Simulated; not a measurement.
**GdMg3 (BiF3 type): how the settings move a single-point run**

Question: which choices in the input matter for GdMg3 (BiF3 type)?

Program: an electronic-structure code. Level of theory: reference: DFT PBE+U, scalar-relativistic, plane waves, PAW. These are calculated values, not measurements.

2 further runs of the same task are left out: 1 that didn't finish, 1 set aside as unsound or not needed.

**1. The structure to begin with**

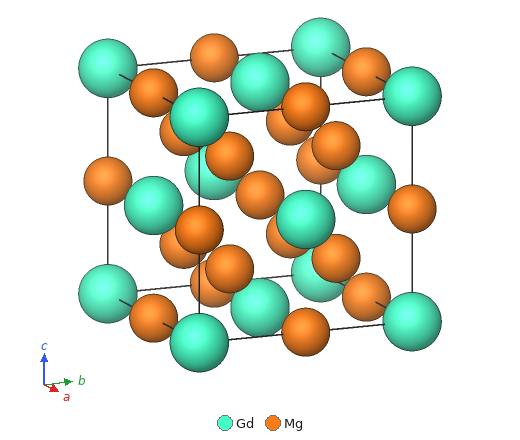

The starting structure, seen slightly off an axis (gadolinium teal, magnesium orange). Atoms on the faces are drawn again on the opposite ones. The cell drawn here is the conventional one.

Coordinates:

```
CELL_PARAMETERS angstrom
0.00000 3.65500 3.65500
3.65500 0.00000 3.65500
3.65500 3.65500 0.00000
ATOMIC_POSITIONS crystal
Gd 0.00000 0.00000 0.00000
Mg 0.50000 0.50000 0.50000
Mg 0.25000 0.25000 0.25000
Mg 0.75000 0.75000 0.75000
```

**2. Baseline**

The input, input.yaml:

```yaml
crystal:
  lattice:
    - [0.0, 3.6549990924, 3.6549990924]
    - [3.6549990924, 0.0, 3.6549990924]
    - [3.6549990924, 3.6549990924, 0.0]
  atoms:
    - { symbol: Gd, position: [0.0, 0.0, 0.0], spin: 7.0 }
    - { symbol: Mg, position: [0.5, 0.5, 0.5] }
    - { symbol: Mg, position: [0.25, 0.25, 0.25] }
    - { symbol: Mg, position: [0.75, 0.75, 0.75] }
basis:
  ecutwfc: 420
  ecutrho_ratio: 4
kpoints:
  mp_grid: { grid: [6, 6, 6] }
hamiltonian:
  xc: pbe
  hubbard: { sites: [{ species: Gd, l: f, u_eff: 6.0 }] }
scf:
  occupations: { method: gaussian, width: 0.05 }
  lower_state_search: "off"
output:
  forces: true
  stress: true
  eigenvalues: true
  populations: true
  hubbard: { sites: [{ species: Gd, l: f }] }
magnetization:
  spin_polarized: true
checkpoint:
  read: start.run
  write: ck
  compress: false
  write_wavefunctions: false
  write_every: 100000
```

Command:

```bash
dft run input.yaml --threads 4 --pin off --max-ram 6144MiB --backend cpu --events-out ev --progress --plain --runs-dir out
```

Excerpt of the output:

```text
[...]
Basis set: ecut = 420 eV, 1917 PW (Γ), exchange–correlation on 72×72×72 points (8 copies of the dense FFT grid, shifted against one another)
[...]
Magnetic group: BNS 225.116 (UNI 1618), of the structure as read, at distance tolerance 4.6e-5 Å
k-points: 16 of 216
[...]
SCF iter   1: F=—  HF=-15103.861801 eV  |F-HF|=—  |Δ(HF+E_count)|=         —  Δρ=5.56e-4 (↑2.68e-4 ↓5.56e-4)  dr2=2.60e-4  dr2_m=1.05e-4  M=7.297 μB ∫|m|=7.457 μB  β_m=0.30  ethr=5.52e-7  ⟨swp⟩=2.9  Hψ=6806  notcnv=0
preconditioner: auto → none  [insulator: Δε(μ)=0.058 eV  Ē_g=7.303 eV  σ=0.050 eV  W_gap=0.56  n_scr=14 (ndim 8)  ℏωp=15.0 eV  f_vac=0.000  D(μ)=1.77/eV (n_scr^D=14)  ε∞_Penn≈5.2]
SCF iter   2: F=—  HF=-15103.862038 eV  |F-HF|=—  |Δ(HF+E_count)|=   2.37e-4  Δρ=4.08e-4 (↑2.04e-4 ↓4.08e-4)  dr2=1.25e-4  dr2_m=6.07e-5  M=7.294 μB ∫|m|=7.453 μB  β_m=0.65  ethr=5.43e-7  ⟨swp⟩=2.0  Hψ=1187  notcnv=0
[...]
SCF iter   5: F=—  HF=-15103.862409 eV  |F-HF|=—  |Δ(HF+E_count)|=   2.79e-6  Δρ=1.30e-5 (↑1.17e-5 ↓1.30e-5)  dr2=1.51e-7  dr2_m=1.21e-7  M=7.286 μB ∫|m|=7.437 μB  β_m=0.70  ethr=1.71e-9  ⟨swp⟩=2.5  Hψ=1757  notcnv=0
SCF iter   6: F=-15103.862410 eV  HF=-15103.862410 eV  |F-HF|=3.07e-8  |Δ(HF+E_count)|=   7.36e-7  Δρ=3.48e-6 (↑2.66e-6 ↓3.48e-6)  dr2=2.53e-9  dr2_m=8.19e-9  M=7.286 μB ∫|m|=7.436 μB  ethr=2.08e-10  ⟨swp⟩=6.5  Hψ=4200  notcnv=0
[...]
SCF converged after 6 iterations
Magnetization: 7.2859 μB (27.6430 up, 20.3570 down)
[...]
Free energy (F): -15103.862410 eV
[...]
E sigma→0 (E₀):  -15103.861451 eV
[...]
Fermi energy:    8.090286 eV
[...]
  P = ⅓ Tr σ = 0.6948 GPa (6.948 kbar)
[...]
```

Run time: 2.3 s. Hardware: 4 threads of Arm Neoverse V1, shared host; peak memory 0.47 GiB.

**3. Changing settings: xc lda, lower_state_search left out**

Changes to input.yaml since step 2:

```diff
@@ -16,3 +16,3 @@
 hamiltonian:
-  xc: pbe
+  xc: lda
   hubbard: { sites: [{ species: Gd, l: f, u_eff: 6.0 }] }
@@ -20,3 +20,2 @@
   occupations: { method: gaussian, width: 0.05 }
-  lower_state_search: "off"
 output:
@@ -24,12 +23,3 @@
   stress: true
-  eigenvalues: true
-  populations: true
-  hubbard: { sites: [{ species: Gd, l: f }] }
 magnetization:
   spin_polarized: true
-checkpoint:
-  read: start.run
-  write: ck
-  compress: false
-  write_wavefunctions: false
-  write_every: 100000
```

Command:

```bash
dft run input.yaml --threads 4 --pin off --max-ram 6144MiB --backend cpu --events-out ev --progress --plain --runs-dir out
```

Standard output, shortened:

```text
Warning: RAYON_NUM_THREADS=4 ignored (pool sized by the plan → 4); use --threads N
Gd: projections on atomic orbitals take those of the free atom [Kr 4d10] 4f7 5s2 5p6 5d1 6s2, of charge +0.00 (hamiltonian.pseudopotentials.projection_atoms); the dataset's partial waves leave at most 2.5e-4 of an orbital's norm unspanned inside its sphere
Mg: projections on atomic orbitals take those of the free atom [He] 2s2 2p6 3s2, of charge +0.00 (hamiltonian.pseudopotentials.projection_atoms); the dataset's partial waves leave at most 2.0e-8 of an orbital's norm unspanned inside its sphere
[...]
Pseudopotentials: kind: paw
Pseudopotential: Gd, paw, valence charge 18, recommended cutoff 420 eV (normal), Gd.paw
Pseudopotential: Mg, paw, valence charge 10, recommended cutoff 420 eV (normal), Mg.paw
Functional definition: SPW92
[...]
Crystal: 4 atoms, lattice volume = 97.654 Å³
Basis set: ecut = 420 eV, 1917 PW (Γ)
Bands: 33, of which v1, the nominal top of the filled ones, is band 24 counted from 1 (23 counted from 0)
Symmetry: 48 space group operations
Space group: Fm-3m (ITA 225), of the structure as read, at distance tolerance 4.6e-5 Å
Magnetic group: BNS 225.116 (UNI 1618), of the structure as read, at distance tolerance 4.6e-5 Å
k-points: 16 of 216
[...]
Starting moments: Σ|m| = 7 μB on 1 of 4 sites
[...]
SCF iter   1: F=—  HF=-14830.876244 eV  |F-HF|=—  |Δ(HF+E_count)|=         —  Δρ=2.87e-2 (↑9.81e-3 ↓2.87e-2)  dr2=5.76e-1  dr2_m=2.66e-1  M=7.242 μB ∫|m|=7.294 μB  β_m=0.30  ethr=1.20e-3  ⟨swp⟩=1.0  Hψ=5489  notcnv=0
[...]
SCF iter   8: F=-14831.837077 eV  HF=-14831.837077 eV  |F-HF|=5.46e-9  |Δ(HF+E_count)|=   1.06e-7  Δρ=2.71e-6 (↑2.71e-6 ↓2.28e-6)  dr2=1.55e-8  dr2_m=2.55e-9  M=7.289 μB ∫|m|=7.391 μB  ethr=2.08e-10  ⟨swp⟩=2.7  Hψ=3847  notcnv=0
[...]
SCF converged after 8 iterations
Magnetization: 7.2887 μB (27.6443 up, 20.3557 down)
Absolute magnetization: 7.3910 μB (∫|ρ↑−ρ↓|, with the PAW one-centre terms)
Spin contamination: 0.0178 ħ² per cell (⟨S²⟩ above its minimum at these occupations)
Per-site moments (μB) at R_I (Å): [(7.161307874932988, 1.3056953517413303), (-0.02770519711855434, 1.30569535174133), (0.009825537619733885, 1.3056953517413303), (0.009825537619734538, 1.30569535174133)]
Free energy (F): -14831.837077 eV
[...]
E sigma→0 (E₀):  -14831.835825 eV
Entropy (-TS):   -0.002505 eV (-0.626 meV/atom)
Fermi energy:    7.853699 eV
[...]
--- Forces (eV/Å), atoms counted from 1 ---
  atom   1  Gd    -0.00000000     0.00000000    -0.00000000
  atom   2  Mg     0.00000000    -0.00000000     0.00000000
  atom   3  Mg    -0.00000000     0.00000000    -0.00000000
  atom   4  Mg    -0.00000000     0.00000000     0.00000000
[...]
--- Stress (GPa, compression-positive) ---
       -2.364593       0.000000       0.000000
       -0.000000      -2.364593      -0.000000
        0.000000      -0.000000      -2.364593
  P = ⅓ Tr σ = -2.3646 GPa (-23.646 kbar)
Occupation matrices written to <dir>
```

Wall time 2.7 s (4 threads of Arm Neoverse V1, shared host); peak memory 0.46 GiB.

A change of functional puts the total energy on another scale; the pressure goes from 0.7 to -2.4 GPa. The search for lower states changed too.

**4. Variant: ecutrho_ratio 9, mp_grid.grid [8, 8, 8], dispersion d3bjatm, lower_state_search left out**

The input, input.yaml:

```yaml
crystal:
  lattice:
    - [0.0, 3.6549990924, 3.6549990924]
    - [3.6549990924, 0.0, 3.6549990924]
    - [3.6549990924, 3.6549990924, 0.0]
  atoms:
    - { symbol: Gd, position: [0.0, 0.0, 0.0], spin: 7.0 }
    - { symbol: Mg, position: [0.5, 0.5, 0.5] }
    - { symbol: Mg, position: [0.25, 0.25, 0.25] }
    - { symbol: Mg, position: [0.75, 0.75, 0.75] }
basis:
  ecutwfc: 420
  ecutrho_ratio: 9
kpoints:
  mp_grid: { grid: [8, 8, 8] }
hamiltonian:
  xc: pbe
  hubbard: { sites: [{ species: Gd, l: f, u_eff: 6.0 }] }
  dispersion: d3bjatm
scf:
  occupations: { method: gaussian, width: 0.05 }
output:
  forces: true
  stress: true
  write_density: true
  write_potential: true
  elf: true
  volumetric_format: npy
magnetization:
  spin_polarized: true
```

Command:

```bash
dft run input.yaml --threads 4 --pin off --max-ram 6144MiB --backend cpu --events-out ev --progress --plain --runs-dir out
```

Standard output, shortened:

```text
Warning: RAYON_NUM_THREADS=4 ignored (pool sized by the plan → 4); use --threads N
Gd: projections on atomic orbitals take those of the free atom [Kr 4d10] 4f7 5s2 5p6 5d1 6s2, of charge +0.00 (hamiltonian.pseudopotentials.projection_atoms); the dataset's partial waves leave at most 2.5e-4 of an orbital's norm unspanned inside its sphere
Mg: projections on atomic orbitals take those of the free atom [He] 2s2 2p6 3s2, of charge +0.00 (hamiltonian.pseudopotentials.projection_atoms); the dataset's partial waves leave at most 2.0e-8 of an orbital's norm unspanned inside its sphere
[...]
[... 3 set-up lines as earlier in the session ...]
Functional definition: PBE
[...]
Crystal: 4 atoms, lattice volume = 97.654 Å³
[...]
Absolute magnetization: 7.5751 μB (∫|ρ↑−ρ↓|, with the PAW one-centre terms)
Spin contamination: 0.0204 ħ² per cell (⟨S²⟩ above its minimum at these occupations)
Per-site moments (μB) at R_I (Å): [(7.2261918918304024, 1.3056953517413303), (-0.02022021707133411, 1.30569535174133), (0.0296479747747589, 1.3056953517413303), (0.029647974774759358, 1.30569535174133)]
Free energy (F): -15105.129336 eV
[...]
E sigma→0 (E₀):  -15105.127936 eV
Entropy (-TS):   -0.002801 eV (-0.700 meV/atom)
Fermi energy:    8.080689 eV
[...]
--- Forces (eV/Å), atoms counted from 1 ---
  atom   1  Gd    -0.00000000     0.00000000     0.00000000
  atom   2  Mg     0.00000000     0.00000000     0.00000000
  atom   3  Mg     0.00000000     0.00000000    -0.00000000
  atom   4  Mg     0.00000000    -0.00000000    -0.00000000
[...]
--- Stress (GPa, compression-positive) ---
       -1.198314      -0.000000       0.000000
       -0.000000      -1.198314       0.000000
       -0.000000      -0.000000      -1.198314
  P = ⅓ Tr σ = -1.1983 GPa (-11.983 kbar)
--- Band table (eV; the first three rows and the last of 58) ---
[...]
Occupation matrices written to <dir>
```

Wall time 5.5 s (4 threads of Arm Neoverse V1, shared host); peak memory 0.71 GiB.

The energy moves by -316.7 meV/atom, nearly all of it the dispersion term itself (-318.8 meV/atom); that offset belongs to the model and is no gain or loss of stability; the pressure goes from 0.7 to -1.2 GPa and the absolute moment goes from 7.44 to 7.58 μB.

**5. Variant: starting moments, symmetry.detect false, occupations.method methfessel_paxton, occupations.width 0.01, lower_state_search left out**

The input, input.yaml:

```yaml
crystal:
  lattice:
    - [0.0, 3.6549990924, 3.6549990924]
    - [3.6549990924, 0.0, 3.6549990924]
    - [3.6549990924, 3.6549990924, 0.0]
  atoms:
    - { symbol: Gd, position: [0.0, 0.0, 0.0], spin: -4.0 }
    - { symbol: Mg, position: [0.5, 0.5, 0.5], spin: -1.0 }
    - { symbol: Mg, position: [0.25, 0.25, 0.25], spin: -4.0 }
    - { symbol: Mg, position: [0.75, 0.75, 0.75], spin: 4.0 }
  symmetry: { detect: false }
basis:
  ecutwfc: 420
  ecutrho_ratio: 4
kpoints:
  mp_grid: { grid: [6, 6, 6] }
hamiltonian:
  xc: pbe
  hubbard: { sites: [{ species: Gd, l: f, u_eff: 6.0 }] }
scf:
  occupations: { method: methfessel_paxton, width: 0.01 }
output:
  forces: true
  stress: true
magnetization:
  spin_polarized: true
```

Command:

```bash
dft run input.yaml --threads 4 --pin off --max-ram 6144MiB --backend cpu --events-out ev --progress --plain --runs-dir out
```

Standard output, shortened:

```text
Warning: where an SCF of this run starts from atoms to list the orders of its open shells and the search before its SCF finds no orbital order (open_shell_order_search_failed says so), Gd (site 0, from 0) starts with -6.64 μB on its 4f shell, in the place of the -4.00 μB that the deck [...]
Warning: RAYON_NUM_THREADS=4 ignored (pool sized by the plan → 4); use --threads N
Gd: projections on atomic orbitals take those of the free atom [Kr 4d10] 4f7 5s2 5p6 5d1 6s2, of charge +0.00 (hamiltonian.pseudopotentials.projection_atoms); the dataset's partial waves leave at most 2.5e-4 of an orbital's norm unspanned inside its sphere
Mg: projections on atomic orbitals take those of the free atom [He] 2s2 2p6 3s2, of charge +0.00 (hamiltonian.pseudopotentials.projection_atoms); the dataset's partial waves leave at most 2.0e-8 of an orbital's norm unspanned inside its sphere
[...]
[... 2 set-up lines as earlier in the session ...]
[...]
SCF converged after 12 iterations (6 of them in the search for the orbital order of the open f shells)
Magnetization: -7.2778 μB (20.3611 up, 27.6389 down)
Absolute magnetization: 7.4362 μB (∫|ρ↑−ρ↓|, with the PAW one-centre terms)
Spin contamination: 0.0217 ħ² per cell (⟨S²⟩ above its minimum at these occupations)
Per-site moments (μB) at R_I (Å): [(-7.1690079663288, 1.3056953517413303), (0.03864501923343466, 1.30569535174133), (-0.008925215171355775, 1.3056953517413303), (-0.00886682096923483, 1.30569535174133)]
Free energy (F): -15103.861539 eV
[...]
E sigma→0 (E₀):  -15103.861525 eV
Entropy (-TS):   -0.000057 eV (-0.014 meV/atom)
Fermi energy:    8.095962 eV
[...]
--- Forces (eV/Å), atoms counted from 1 ---
  atom   1  Gd    -0.00000000     0.00000014    -0.00000003
  atom   2  Mg     0.00000003     0.00000010    -0.00000008
  atom   3  Mg     0.00000064     0.00000026    -0.00000005
  atom   4  Mg    -0.00000063    -0.00000020     0.00000002
[...]
--- Stress (GPa, compression-positive) ---
        0.691783      -0.000000       0.000001
       -0.000000       0.691784       0.000002
        0.000001       0.000002       0.691784
  P = ⅓ Tr σ = 0.6918 GPa (6.918 kbar)
Occupation matrices written to <dir>
```

Wall time 45 s (4 threads of Arm Neoverse V1, shared host); peak memory 0.95 GiB.

Changing the spin start, use of symmetry, smearing and search for lower states leaves the energy as it was (0.0 meV/atom).

**6. All runs together**

| run | ending | energy change | pressure (GPa) | gap (eV) | abs. moment (μB) | force (eV/Å) | cycles | time |
| --- | --- | --- | --- | --- | --- | --- | --- | --- |
| reference | converged | 0 | 0.7 | 0.00 | 7.44 | 0.00 | - | 2.3 s |
| 1: xc lda, lower_state_search left out | converged | not comparable | -2.4 | 0.00 | 7.39 | 0.00 | 8 | 2.7 s |
| 2: ecutrho_ratio 9, mp_grid.grid [8, 8, 8], dispersion d3bjatm, lower_state_search left out | converged | -316.7 meV/atom (offset of the dispersion model) | -1.2 | 0.00 | 7.58 | 0.00 | 10 | 5.5 s |
| 3: starting moments, symmetry.detect false, occupations.method methfessel_paxton, occupations.width 0.01, lower_state_search left out | converged | 0.0 meV/atom (σ→0) | 0.7 | 0.00 | 7.44 | 0.00 | 12 | 45 s |

Times don't compare one to one where runs were asked for different outputs or read a saved state (see the inputs); cycles may leave out searches for a lower state.

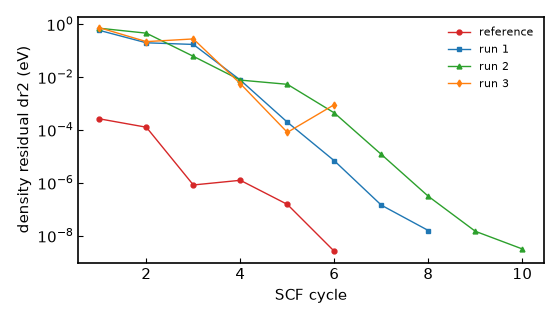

Residual by cycle in the longest SCF loop of each run; runs are numbered as in the table.

What this shows: «starting moments, symmetry.detect false, occupations.method methfessel_paxton, occupations.width 0.01, lower_state_search left out» leaves the energy as it was. The pressure spans -2.4 to 0.7 GPa over the reference and the converged variants.
